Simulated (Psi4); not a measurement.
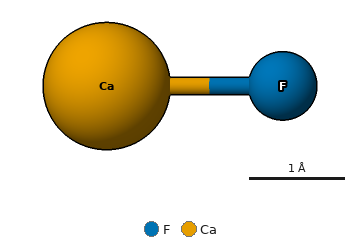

Figure 1. The structure (ball-and-stick view, seen on its broad side). Sticks mark near contacts. Bond lengths as drawn: Ca–F 1.85 Å.

Field calculation, with input and output: CaF

System: CaF, multiplicity 2, SMILES [F][Ca].
Method: VSXC/aug-pcseg-2, UKS, in an applied electric field (Psi4 1.11).

The run did not end well. The geometry comes from this level: GFN2-xTB.

## Input file (job.py)
```python
import psi4

psi4.set_memory('1600 MB')
psi4.set_num_threads(1)
psi4.set_output_file('run.log', False)

geom = psi4.geometry("""
0 2
F      0.000000     0.000000     0.000000
Ca     0.000000     0.000000     1.852950
units angstrom
symmetry c1
no_reorient
no_com
""")

psi4.set_options({
    'basis': 'aug-pcseg-2',
    'reference': 'uks',
    'scf_type': 'df',
    'perturb_h': True,
    'perturb_with': 'dipole',
    'perturb_dipole': [0.0, 0.0, 0.02],
})

E = psi4.energy("vsxc")
print(f'total energy {E:.8f} hartree = {E * 27.211386:.5f} eV')
```

Command:
```bash
python job.py
```

## The program's output
```
:20:12:33,92 INFO     [psi4.driver.task_planner:259] PLANNING Atomic:  keywords={'PERTURB_DIPOLE': [0.0, 0.0, 0.02], 'PERTURB_H': 1, 'PERTURB_WITH': 'DIPOLE', 'REFERENCE': 'UKS', 'SCF_TYPE': 'DF', 'function_kwargs': {}}
:20:12:33,94 INFO     [psi4.driver.driver:531] Compute energy(): method=vsxc, basis=aug-pcseg-2, molecule=default, nre=51.40554139107909

    h
    h
    h

    -----------------------------------------------------------------------

    Memory:     1.5 GiB
    Threads:    1
                ecpint, einsums, f̶o̶r̶t̶e̶, gauxc, gcp, g̶d̶m̶a̶, geometric, g̶p̶u̶_̶d̶f̶c̶c̶,
                i̶n̶t̶e̶g̶r̶a̶t̶o̶r̶x̶x̶, i̶p̶i̶, libefp, m̶d̶i̶, m̶p̶2̶d̶, m̶r̶c̶c̶, ooo,
                o̶p̶e̶n̶f̶e̶r̶m̶i̶o̶n̶p̶s̶i̶4̶, pcmsolver, p̶s̶i̶4̶f̶o̶c̶k̶c̶i̶, p̶s̶i̶x̶a̶s̶,
                p̶y̶e̶i̶n̶s̶u̶m̶s̶, r̶e̶s̶p̶, s̶i̶m̶i̶n̶t̶, s̶n̶s̶m̶p̶2̶,
                v̶2̶r̶d̶m̶_̶c̶a̶s̶s̶c̶f̶

   => Loading Basis Set <=

    Name: AUG-PCSEG-2
    Role: ORBITAL
    Keyword: BASIS

         ---------------------------------------------------------
                                   SCF
                              UKS Reference
                        1 Threads,   1525 MiB Core
         ---------------------------------------------------------

  ==> Geometry <==

    Molecular point group: c1
    Full point group: C_inf_v

    Geometry (in Angstrom), charge = 0, multiplicity = 2:

       Center              X                  Y                   Z               Mass
    ------------   -----------------  -----------------  -----------------  -----------------
         F            0.000000000000     0.000000000000     0.000000000000    18.998403162730
         CA           0.000000000000     0.000000000000     1.852950000000    39.962590863000

  Running in c1 symmetry.

  Rotational constants: A = ************  B =      0.12286  C =      0.12286 [cm^-1]
  Rotational constants: A = ************  B =   3683.29210  C =   3683.29210 [MHz]
  Nuclear repulsion =   52.806168600745920

  Charge       = 0
  Multiplicity = 2
  Electrons    = 29
  Nalpha       = 15
  Nbeta        = 14

  ==> Algorithm <==

  SCF Algorithm Type is DF.
  DIIS enabled.
  MOM disabled.
  Fractional occupation disabled.
  Guess Type is SAD.
  Energy threshold   = 1.00e-06
  Density threshold  = 1.00e-06
  Integral threshold = 1.00e-12

  ==> Primary Basis <==

  Basis Set: AUG-PCSEG-2
    Blend: AUG-PCSEG-2
    Number of shells: 30
    Number of basis functions: 88
    Number of Cartesian functions: 101
    Spherical Harmonics?: true
    Max angular momentum: 3

  ==> DFT Potential <==

   => LibXC <=

    Version 7.1.2

   => Composite Functional: VSXC <=

    VSXC Meta-GGA XC Functional

    Deriv               =              1
    GGA                 =           TRUE
    Meta                =           TRUE

    Exchange Hybrid     =          FALSE
    MP2 Hybrid          =          FALSE

   => Exchange Functionals <=

    1.0000   XC_MGGA_X_GVT4

   => Correlation Functionals <=

    1.0000   XC_MGGA_C_VSXC

   => LibXC Density Thresholds  <==

    XC_MGGA_C_VSXC:  1.00E-15
    XC_MGGA_X_GVT4:  1.00E-15

   => Molecular Quadrature <=

    Radial Scheme          =       TREUTLER
    Pruning Scheme         =           NONE
    Nuclear Scheme         =       TREUTLER

    Blocking Scheme        =         OCTREE
    BS radius alpha        =              1
    Pruning alpha          =              1
    Radial Points          =             75
    Spherical Points       =            302
    Total Points           =          44417
    Total Blocks           =            430
    Max Points             =            256
    Max Functions          =             88
    Weights Tolerance      =       1.00E-15

   => Loading Basis Set <=

    Name: (AUG-PCSEG-2 AUX)
    Role: JKFIT
    Keyword: DF_BASIS_SCF

  ==> Integral Setup <==

  DFHelper Memory: AOs need 0.016 GiB; user supplied 0.872 GiB.
  SCF_SUBTYPE=INCORE selected. In-core MEM_DF algorithm will be used.
  Using in-core AOs.

  ==> MemDFJK: Density-Fitted J/K Matrices <==

    J tasked:                   Yes
    K tasked:                    No
    wK tasked:                   No
    Memory [MiB]:               892
    Algorithm:                 Core
    Schwarz Cutoff:           1E-12
    Mask sparsity (%):       0.1550
    Fitting Condition:        1E-10

   => Auxiliary Basis Set <=

  Basis Set: (AUG-PCSEG-2 AUX)
    Blend: DEF2-UNIVERSAL-JKFIT
    Number of shells: 69
    Number of basis functions: 237
    Number of Cartesian functions: 296
    Spherical Harmonics?: true
    Max angular momentum: 4

  Cached 100.0% of DFT collocation blocks in 0.246 [GiB].

  Perturbing V by 0.020000 mu(z).
  Minimum eigenvalue in the overlap matrix is 1.5072872091E-03.
  Reciprocal condition number of the overlap matrix is 3.1137087677E-04.
    Using symmetric orthogonalization.

  ==> Pre-Iterations <==

  SCF Guess: Superposition of Atomic Densities via on-the-fly atomic UHF (no occupation information).

   -------------------------
    Irrep   Nso     Nmo
   -------------------------
     A         88      88
   -------------------------
    Total      88      88
   -------------------------

  ==> Iterations <==

                           Total Energy        Delta E     RMS |[F,P]|

   @DF-UKS iter SAD:  -777.30062919248303   -7.77301e+02   0.00000e+00
   @DF-UKS iter   1:  -777.66420445355379   -3.63575e-01   7.72789e-03 DIIS/ADIIS
   @DF-UKS iter   2:  -768.56660947649675    9.09759e+00   3.45628e-02 DIIS/ADIIS
   @DF-UKS iter   3:  -777.73594613025000   -9.16934e+00   3.37810e-03 DIIS/ADIIS
   @DF-UKS iter   4:  -777.82331254534427   -8.73664e-02   9.04552e-04 DIIS/ADIIS
   @DF-UKS iter   5:  -777.82121440654032    2.09814e-03   4.92093e-04 DIIS/ADIIS
   @DF-UKS iter   6:  -777.81868159883788    2.53281e-03   5.08473e-04 DIIS/ADIIS
   @DF-UKS iter   7:  -777.82357908714732   -4.89749e-03   2.58040e-04 DIIS/ADIIS
   @DF-UKS iter   8:  -777.82754174030856   -3.96265e-03   1.06123e-04 DIIS/ADIIS
   @DF-UKS iter   9:  -777.75722479096282    7.03169e-02   1.07754e-03 DIIS/ADIIS
[... 81 lines of further cycles ...]
   @DF-UKS iter  91:  -777.80249652176121   -2.91792e-03   7.00688e-04 DIIS/ADIIS
   @DF-UKS iter  92:  -777.80703349278758   -4.53697e-03   6.37388e-04 DIIS/ADIIS
   @DF-UKS iter  93:  -777.77132007302487    3.57134e-02   8.10308e-04 DIIS/ADIIS
   @DF-UKS iter  94:  -777.79577622121110   -2.44561e-02   6.64679e-04 DIIS/ADIIS
   @DF-UKS iter  95:  -777.81120319516219   -1.54270e-02   5.72324e-04 DIIS/ADIIS
   @DF-UKS iter  96:  -777.76670098167324    4.45022e-02   7.96125e-04 DIIS/ADIIS
   @DF-UKS iter  97:  -777.81422602795578   -4.75250e-02   5.62410e-04 DIIS/ADIIS
   @DF-UKS iter  98:  -777.81555637361180   -1.33035e-03   5.06238e-04 DIIS/ADIIS
   @DF-UKS iter  99:  -777.81617347187409   -6.17098e-04   4.88358e-04 DIIS/ADIIS
   @DF-UKS iter 100:  -777.81819112635242   -2.01765e-03   4.53896e-04 DIIS/ADIIS

PsiException: Could not converge SCF iterations in 100 iterations.

  Failed to converge.
```

## Outcome

| quantity | value |
| --- | --- |
| outcome | not converged |
| hardware | 1 thread of INTEL XEON PLATINUM @ 2.30GHz (Emerald Rapids), 24 GiB of memory available, shared host |
| wall time | 25 s |
| peak memory | 0.49 GiB |

The run did not converge: “psi4.driver.p4util.exceptions.SCFConvergenceError: Could not converge SCF iterations in 100 iterations.” Its last values are not results.
